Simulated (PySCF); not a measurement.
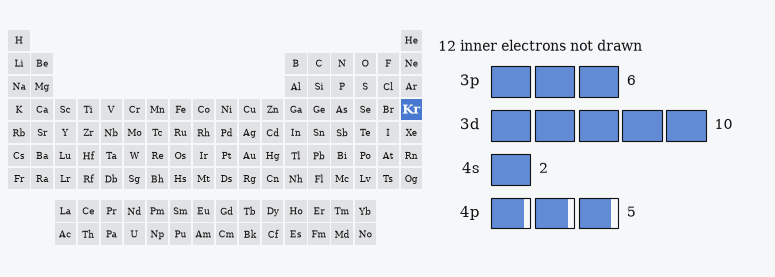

Fig. 1: Left, the place of krypton in the periodic table; right, the outer shells of the nominal configuration: a box for each of the 2l + 1 orbitals, shaded by the share of the shell that is filled, with the electron count at the right.

# Atomic calculation for Kr⁺

System: Kr⁺, configuration 1s2 2s2 2p6 3s2 3p6 3d10 4s2 4p5, multiplicity 2.
Method: unrestricted M06-2X, pcseg-2, non-relativistic, point nucleus (PySCF).

### Input
```python
from pyscf import gto, scf, dft, mp, cc
import basis_set_exchange as bse
mol = gto.M(atom="Kr 0 0 0", charge=1, spin=1, symmetry="D2h",
            basis=gto.basis.parse(bse.get_basis("pcseg-2", elements=["Kr"], fmt="nwchem", header=False)))
mf = dft.UKS(mol, xc="M062X")
mf.irrep_nelec = {'Ag': (6, 6), 'B1g': (1, 1), 'B2g': (1, 1), 'B3g': (1, 1), 'B1u': (3, 3), 'B2u': (3, 3), 'B3u': (3, 2)}
mf.kernel()
```

The script is an equivalent of what the driver set up; the driver computed the properties (radii, ⟨L²⟩, response) afterwards. It also set what the script leaves out: max_cycle = 50, level_shift = 0.5, guess = 1e. It held the occupations shell by shell, which the script's counts by irreducible representation don't always enforce.

Launched within a batch (the task file carries these settings):
```bash
OMP_NUM_THREADS=1 python <driver script> TASK.json OUT
```

### Output (extracts)
```
damping factor = 0
level_shift factor = 0.5
DIIS = <class 'pyscf.scf.diis.CDIIS'>
diis_start_cycle = 1
diis_space = 10
diis_damp = 0
SCF conv_tol = 1e-09
SCF conv_tol_grad = None
number electrons alpha = 18  beta = 17
irrep_nelec {'Ag': (6, 6), 'B1g': (1, 1), 'B2g': (1, 1), 'B3g': (1, 1), 'Au': (0, 0), 'B1u': (3, 3), 'B2u': (3, 3), 'B3u': (3, 2)}
XC functionals = M062X
    Y. Zhao and D. G. Truhlar.,  Theor. Chem. Acc. 120, 215 (2008)
    Y. Zhao and D. G. Truhlar.,  Theor. Chem. Acc. 120, 215 (2008)
alpha HOMO (B1u) = 0.2116941553665  LUMO (B3u) = 0.623362241731256
  HOMO = 0.222933292997  LUMO = 0.305519550141  gap/eV = 2.24729
cycle= 1 E= -2744.16283911557  delta_E= -16.9  |g|= 9.34  |ddm|= 27.6
alpha HOMO (B2u) = -1.54990511823089  LUMO (Ag) = -0.161249121556721
  HOMO = -1.52577082486  LUMO = -1.05067443878  gap/eV = 12.92803
cycle= 2 E= -2752.01589569244  delta_E= -7.85  |g|= 3.08  |ddm|= 4.47
alpha HOMO (B1u) = -0.823700434788542  LUMO (B3u) = 0.514707455370223
  HOMO = -0.803636828901  LUMO = -0.100813406439  gap/eV = 19.12480
cycle= 3 E= -2753.33374990666  delta_E= -1.32  |g|= 0.315  |ddm|= 1.93
alpha HOMO (B1u) = -0.801491438228358  LUMO (B3u) = 0.540617741394133
  HOMO = -0.781987293703  LUMO = -0.0523090967776  gap/eV = 19.85556
cycle= 4 E= -2753.36123615036  delta_E= -0.0275  |g|= 0.0324  |ddm|= 0.343
alpha HOMO (B2u) = -0.827603723033226  LUMO (B3u) = 0.531623670342178
  HOMO = -0.807951034269  LUMO = -0.0778102057075  gap/eV = 19.86814
cycle= 5 E= -2753.36156619354  delta_E= -0.00033  |g|= 0.0046  |ddm|= 0.0349
alpha HOMO (B2u) = -0.829023315656699  LUMO (B3u) = 0.53101373519
  HOMO = -0.809334449461  LUMO = -0.079272617051  gap/eV = 19.86599
cycle= 6 E= -2753.36157436968  delta_E= -8.18e-06  |g|= 0.000913  |ddm|= 0.00568
alpha HOMO (B2u) = -0.829010665941067  LUMO (B3u) = 0.531036599571206
  HOMO = -0.809301403186  LUMO = -0.079256525382  gap/eV = 19.86553
cycle= 7 E= -2753.36157478577  delta_E= -4.16e-07  |g|= 0.00022  |ddm|= 0.00132
alpha HOMO (B2u) = -0.829054316844999  LUMO (B3u) = 0.531045496211905
  HOMO = -0.809328404067  LUMO = -0.0792863505748  gap/eV = 19.86546
cycle= 8 E= -2753.36157482066  delta_E= -3.49e-08  |g|= 6.95e-05  |ddm|= 0.00034
alpha HOMO (B1u) = -0.829059641469734  LUMO (B3u) = 0.531044630454048
  HOMO = -0.809328897806  LUMO = -0.07928999987  gap/eV = 19.86537
cycle= 9 E= -2753.36157482498  delta_E= -4.32e-09  |g|= 2.41e-05  |ddm|= 0.00011
alpha HOMO (B2u) = -0.829060216161398  LUMO (B3u) = 0.531044355113275
  HOMO = -0.809328743947  LUMO = -0.0792901767421  gap/eV = 19.86536
cycle= 10 E= -2753.36157482554  delta_E= -5.6e-10  |g|= 8.42e-06  |ddm|= 4.01e-05
converged SCF energy = -2753.36157482554  <S^2> = 0.75308607  2S+1 = 2.0030837
```

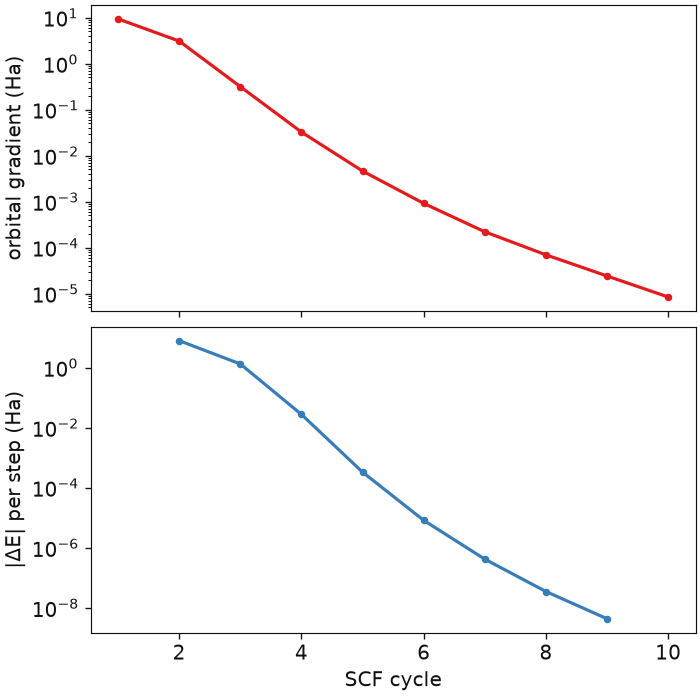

Fig. 2: Convergence: orbital gradient and change of the energy from step to step (the smallest changes aren't drawn) against the SCF cycle. The residual falls at every step. It goes from 9.3 to 8.4×10⁻⁶ in 10 steps.

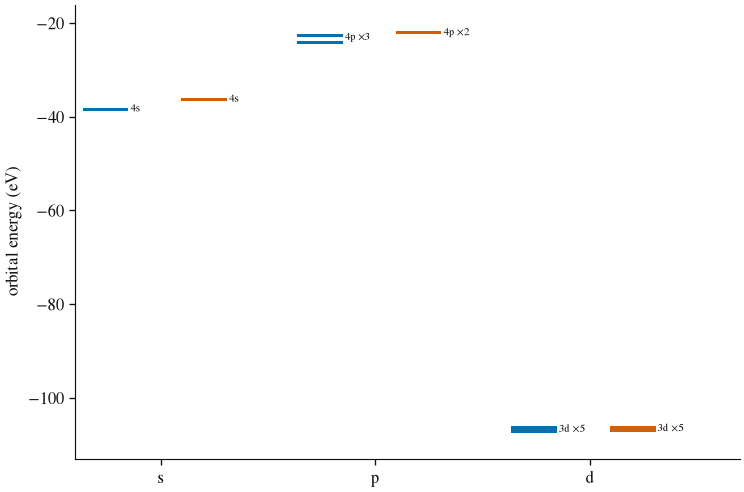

Fig. 3: Orbital energies of the mean field, from the top down to −107.0 eV, by angular momentum, α spin at the left of each column and β at the right; ×n counts the orbitals under one label. The highest filled orbital is 4p β at −22.0 eV, the lowest empty one p β at −2.16 eV.

### Key numbers

| quantity | value |
| --- | --- |
| outcome | converged |
| total energy | −2753.3616 hartree |
| kinetic energy | 2752.9018 hartree |
| ⟨S²⟩ | 0.753 |
| ⟨L²⟩ | 2.01 |
| SCF iterations | 10 |
| hardware | 1 thread of Arm Neoverse N1, 40 GiB of memory available, shared host |
| wall time | 2.5 s |

### Notes

Caveats: level shift left on, which raises the virtual orbital energies.
